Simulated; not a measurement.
# Ge2H8: single-point calculation

Ge2H8, SMILES [GeH4].[GeH4], computed with B2PLYP/aug-cc-pVDZ, RKS.

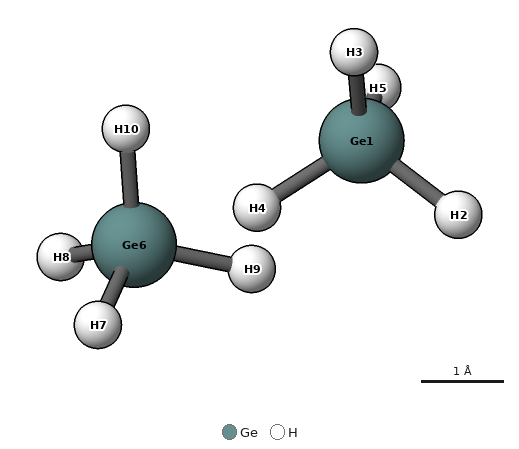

**Figure 1.** The structure (ball-and-stick view, seen at a tilt; atoms are numbered from 1 in the order of the input). Sticks mark near contacts. Bond lengths as drawn: Ge–H 1.53 Å.

**Input file**
```yaml
crystal:
  periodic: [false, false, false]
  atoms:
    - {symbol: Ge, position_ang: [0.000100, 0.000080, -0.000020]}
    - {symbol: H, position_ang: [1.148100, -0.756320, 0.680580]}
    - {symbol: H, position_ang: [-1.238800, -0.030020, 0.904180]}
    - {symbol: H, position_ang: [-0.329200, -0.669120, -1.340620]}
    - {symbol: H, position_ang: [0.419800, 1.455380, -0.244120]}
    - {symbol: Ge, position_ang: [0.175290, 0.628480, -3.865230]}
    - {symbol: H, position_ang: [-0.063930, -0.869220, -4.095270]}
    - {symbol: H, position_ang: [0.299050, 1.340110, -5.218600]}
    - {symbol: H, position_ang: [1.469980, 0.822500, -3.065470]}
    - {symbol: H, position_ang: [-1.003480, 1.220660, -3.081990]}
basis:
  gaussian:
    orbitals: aug-cc-pVDZ
hamiltonian:
  xc: {name: B2PLYP}
correlation:
  frozen_orbitals: {Ge: 9, H: 0}
```

Run on 1 thread of Intel Xeon @ 2.50GHz (Skylake/Cascade Lake), 189 GiB of memory available, shared host.

Command:
```bash
dft run job.yaml --threads 1 --pin off --max-ram 2610MiB --events-out events.jsonl --progress --plain --runs-dir runs
```

**What the program printed**
```
Functional definition: B2PLYP
  name "B2PLYP"
  parameter a = 0.53
  parameter c = 0.27
  exchange = (1 - a)*b88_x + a*exact_x
  correlation = (1 - c)*lyp_c + c*(mp2_os + mp2_ss)
1484 factors; integrals over basis functions are off by at most 7.4e-4 eV
mean field evaluation 1: about -113138.3203 eV, gradient 8.4e0 eV
mean field evaluation 2: about -113138.3430 eV, gradient 8.3e0 eV
mean field evaluation 4: about -113138.6265 eV, gradient 6.7e-1 eV
mean field evaluation 8: about -113138.6286 eV, gradient 3.0e-3 eV
mean field -113138.62862126 eV, -4157.7679137145 hartree, gradient 1.4e-6 eV, S^2 0.000000; 0 other end points of the search recorded, 0 dependent functions left out
18 core orbitals not correlated: weight in the atoms' cores, before any rotation towards them, 1.000 or more for the frozen orbitals, at most 0.000 for the correlated occupied ones
reference -113138.62882144 eV, -4157.7679210711 hartree; 18, 18 occupied and 108, 108 virtual orbitals, 1484 factors
second order -9.90356506 eV of doubles, -0.00000000 eV of singles
Total energy: -113141.30278401 eV, -4157.8661873829 hartree
```

**Key numbers**

- outcome: converged
- total energy: −4157.866187 hartree
- SCF energy: −4157.767921 hartree
- basis functions: 144
- SCF solution under orbital rotations: stable
- wall time: 29 s
- peak memory: 0.39 GiB
